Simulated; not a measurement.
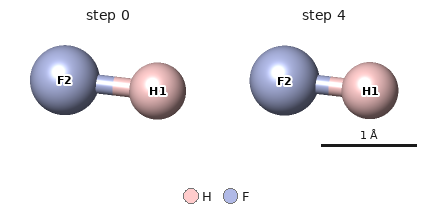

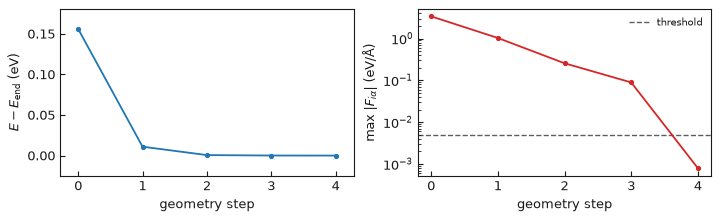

First and last geometry of a relaxation of HF, with the history of the run. A ball-and-stick model, seen at a tilt.

It is one of the separated reactants of a reaction.

Level of theory: RKS PBE0-D4/def2-TZVP.

The input:
```yaml
crystal:
  periodic: [false, false, false]
  atoms:
    - {symbol: H, position_ang: [0.578676, -0.727946, 1.077451]}
    - {symbol: F, position_ang: [0.803486, -0.466492, 2.014648]}
basis:
  gaussian: {orbitals: def2-TZVP}
hamiltonian: {xc: pbe0, dispersion: d4}
relax: {f_tol: 0.005, max_steps: 200}
```

Run as
```bash
dft run in.yaml --threads 4 --pin off --events-out ev --progress --plain --max-ram 9574MiB
```

What do the curves and the structures tell?

It converged. After 4 geometry steps the energy has fallen by 0.156 eV. The largest force component goes from 3.4 to 0.00079 eV/Å. The largest moves after the best rigid fit, 0.039 Å, are those of H1 and F2. By element the largest moves are F 0.039 Å, H 0.039 Å. Near-neighbour distances that change, for instance: H1–F2 0.999 → 0.920 Å. Cost: 1.1 s on 4 threads of AMD EPYC 7R43 64-Core, with other jobs on the host.
